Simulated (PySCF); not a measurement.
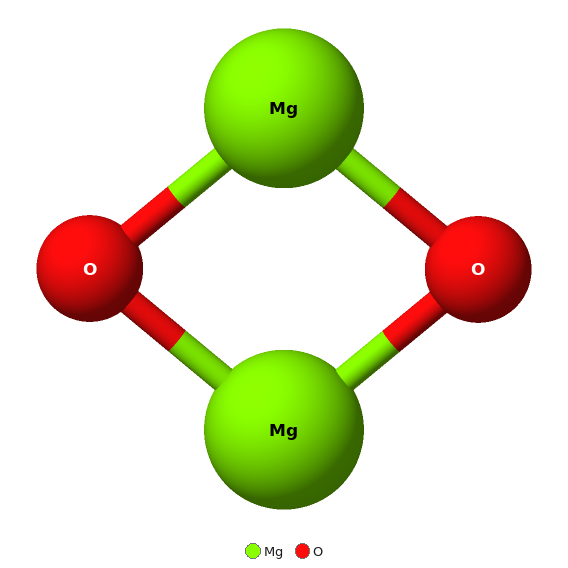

The computed structure is the end point of a PBE0/def2-TZVP optimisation. Properties computed with RKS-based PBE0, Mg def2-TZVP, O def2-TZVP; non-relativistic; density fitting (PySCF 2.14.0).

**What is the HOMO energy (Kohn–Sham orbital)?**

−5.81 eV.

**What is the mean static polarisability?**

56.0 bohr³.

**Estimate the HOMO–LUMO gap.**

3.40 eV.

Run time: the PySCF run behind this (4 atoms in its input) took 21 s on 2 threads of Intel Xeon 6975P-C (Granite Rapids). The host was shared, so the time is rough.
